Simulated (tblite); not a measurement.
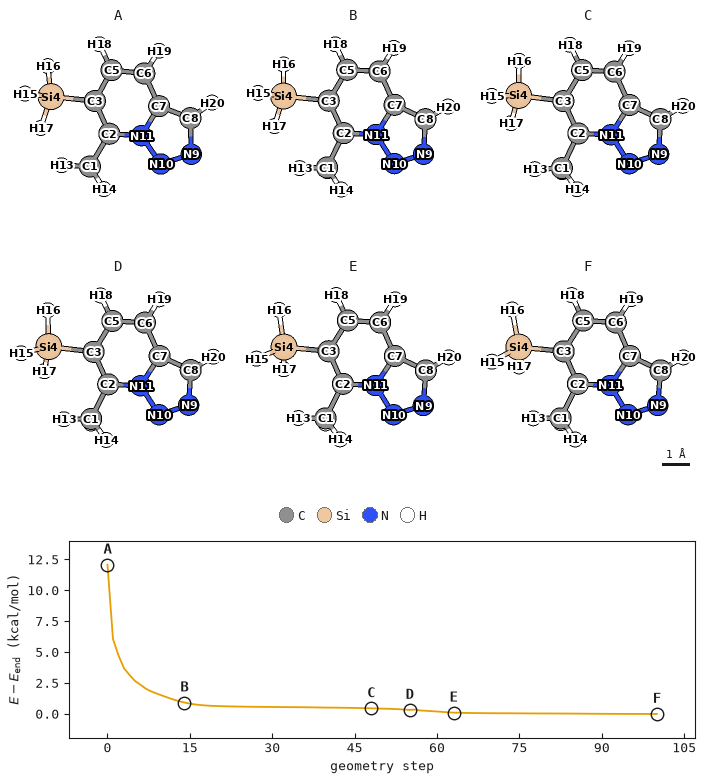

Frames of a relaxation of C₇H₉N₃Si, marked on the history of the run. The picture is a ball-and-stick view, seen at a tilt.

Theory: tblite, GFN2-xTB geometry optimisation, gas phase. 

Question: Describe the path.

Answer: The largest move after the best rigid fit is that of an H atom, 0.79 Å. Largest moves by element: H 0.79 Å, C 0.14 Å, N 0.13 Å, Si 0.10 Å. Among the contacts that change: N–N 1.341 → 1.287 Å, C–C 1.375 → 1.420 Å, C–N 1.368 → 1.332 Å, C–Si 1.854 → 1.889 Å. Among the angles between lasting bonds that change: C–Si–H 114.0° → 107.8°, C–C–H 104.4° → 110.2°, C–C–C 116.5° → 121.9°. Among other motions, torsion angles change about C–Si by about 35°. Over 100 geometry steps the energy falls by 12.1 kcal/mol. From step 0 to 14: an H atom moves most (0.18 Å), energy −11.2 kcal/mol. From step 14 to 48: an H atom moves most (0.21 Å), energy −0.47 kcal/mol. From step 48 to 55: an H atom moves most (0.25 Å), energy −0.13 kcal/mol. From step 55 to 63: an H atom moves most (0.22 Å), energy −0.22 kcal/mol. From step 63 to 100: an H atom moves most (0.17 Å), energy −0.10 kcal/mol.

| step | E − E(0), kcal/mol |
| --- | --- |
| 0 | 0.00 |
| 1 | -6.02 |
| 2 | -7.34 |
| 3 | -8.38 |
| 4 | -8.92 |
| 5 | -9.41 |
| 6 | -9.72 |
| 7 | -10.05 |
| 8 | -10.27 |
| 9 | -10.44 |
| 10 | -10.61 |
| 15 | -11.25 |
| 19 | -11.43 |
| 24 | -11.49 |
| 29 | -11.52 |
| 34 | -11.54 |
| 38 | -11.56 |
| 43 | -11.58 |
| 48 | -11.63 |
| 53 | -11.70 |
| 57 | -11.81 |
| 62 | -11.96 |
| 67 | -12.01 |
| 72 | -12.03 |
| 76 | -12.04 |
| 81 | -12.05 |
| 86 | -12.06 |
| 91 | -12.08 |
| 95 | -12.08 |
| 100 | -12.08 |
